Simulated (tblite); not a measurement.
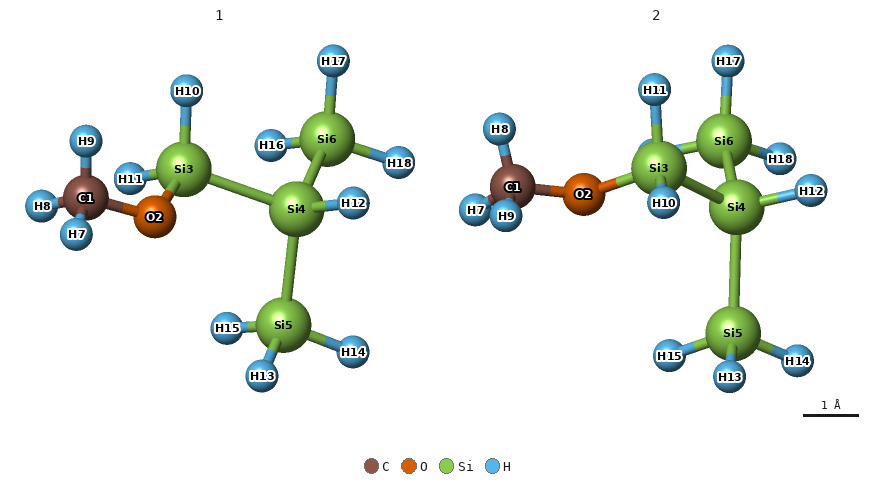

Two geometries of CH$_{12}$OSi$_{4}$, drawn at one scale. One is the start of a relaxation, the other its converged end. A ball-and-stick model, seen from a free direction.

The calculation used GFN2-xTB geometry optimisation, gas phase in tblite 0.8.0. 

Which one is relaxed?

Answer. Structure 2 is the relaxed one. Over 273 geometry steps the energy falls by 9.11 kcal/mol. The largest move after the best rigid fit is that of H11, 3.33 Å. Largest moves by element: H 3.33 Å, Si 1.22 Å, C 1.18 Å, O 1.13 Å. Among the contacts that change: Si4–Si5 2.259 → 2.333 Å, Si4–Si6 2.283 → 2.333 Å, C1–O2 1.432 → 1.390 Å, O2–Si3 1.655 → 1.631 Å. Bond angles that change, for instance: O2–Si3–Si4 110.5° → 95.7°, Si4–Si3–H10 110.3° → 119.4°, C1–O2–Si3 118.3° → 127.0°. Among other motions, groups turn about Si3–Si4 by about 120°. The run took 9.5 s on 1 thread of Intel(R) Xeon(R) Processor @ 2.50GHz, on a shared host.
